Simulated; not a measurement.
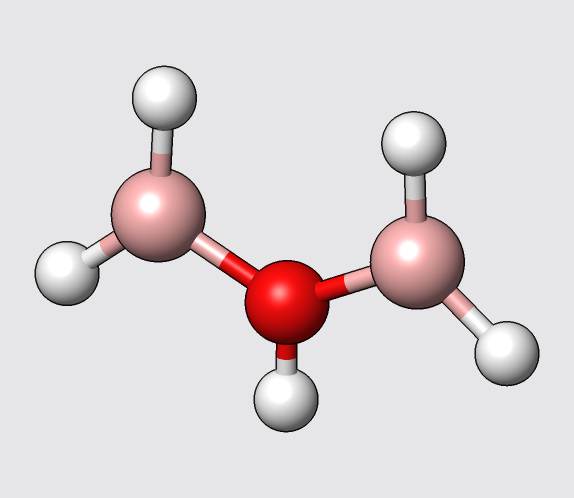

A ball-and-stick model of a molecule. Every bond is drawn as one stick, whatever its order. Colours: boron pink, oxygen red, hydrogen white.

The species has charge +1 and is a spin singlet. The computed structure is the end point of a PBE0-D4/def2-TZVP optimisation. No frequency run is at hand to confirm it as a minimum.

> Give the formula.

B2H5O(+), 8 atoms: 2 boron, 5 hydrogen and 1 oxygen.

> How many sets of symmetry-equivalent atoms are there?

5: 2 B, 1 O, 2 H, 2 H, 1 H.

> How many bonds of each kind are drawn?

4 B–H, 2 B–O, 1 O–H. Sticks follow a distance rule.

> What is the point group of this geometry?

C2v.

Cost: the PBE0-D4/def2-TZVP run behind this (8 atoms in its input) took 8.5 s of wall time on 2 threads of Arm Neoverse V1. The host was shared, and the program was a development build.
